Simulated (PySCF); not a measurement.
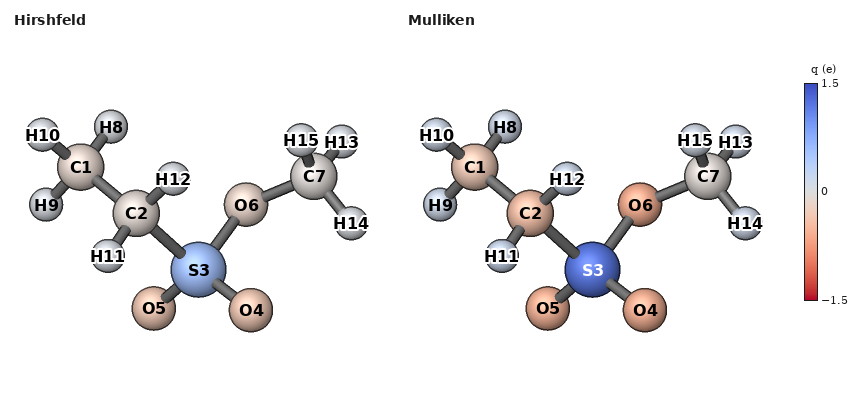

Atomic charges of one calculation by 2 schemes, on one colour scale. The geometry was computed by an optimisation with PBE0-D3(BJ)/def2-SVP. No frequency run is at hand to confirm it as a minimum. Computed with PBE0/pcSseg-1 (PySCF 2.14.0).

### Which scheme gives the most polar picture (largest mean size of the charges)?

The Mulliken charges are the largest in size here.

### On which atom do the schemes disagree most?

On S3 (from 0.56 to 1.18 e).

List the charges (e), one line for each set of equivalent atoms.

```
atom  Hirshfeld  Mulliken
  C1      −0.11     −0.29
  C2      −0.07     −0.39
  S3       0.56      1.18
  O4      −0.30     −0.53
  O5      −0.30     −0.51
  O6      −0.14     −0.55
  C7      −0.04     −0.05
  H8       0.04      0.14
  H9       0.05      0.15
 H10       0.05      0.14
 H11       0.06      0.18
 H12       0.05      0.16
 H13       0.06      0.14
 H14       0.05      0.14
 H15       0.04      0.11
```

The PBE0/pcSseg-1 NMR shielding run behind this (15 atoms in its input) took 17 s (wall time) on one thread (processor not recorded).
